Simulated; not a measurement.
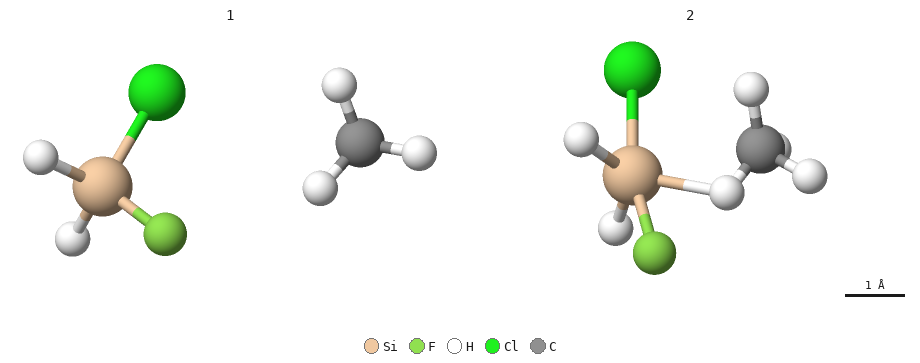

Two geometries of CH$_{6}$ClFSi (started from a transition state, displaced along its imaginary mode), drawn at one scale. One is the start of a relaxation, the other its converged end. Style: ball-and-stick. Shown at a tilt.

These are results of an electronic-structure code, RKS PBE0-D4/def2-TZVP, not measurements. Set-up: force threshold 0.005 eV/Å; at most 200 steps.

> Which one is relaxed?

Structure 1 is the relaxed one. Over 16 geometry steps the energy falls by 2.594 eV. Largest force component: 4.9 eV/Å at the start, 0.0023 eV/Å at the end. The largest moves after the best rigid fit, 1.43 Å, are those of H atoms. By element the largest moves are H 1.43 Å, Si 1.22 Å, C 1.03 Å, F 0.68 Å, Cl 0.51 Å. Some distances before and after: C–Si 2.233 → 4.481 Å, H–Si 1.743 → 3.829 Å, Cl–Si 2.183 → 2.035 Å, F–Si 1.706 → 1.590 Å. Bonds break: H–Si (1.74 → 3.83 Å). Bond angles that change, for instance: F–Si–Cl 167.3° → 109.0°, H–C–H 87.0° → 109.7°, H–Si–H 131.6° → 113.7°.

Cost: the PBE0-D4/def2-TZVP run behind this (10 atoms in its input) took 35 s of wall time on 3 threads of Intel Xeon at 2.3 GHz. The command was `dft run in.yaml --threads 3 --pin off --events-out ev --progress --plain --max-ram 6092MiB`. The host was shared, and the program was a development build.
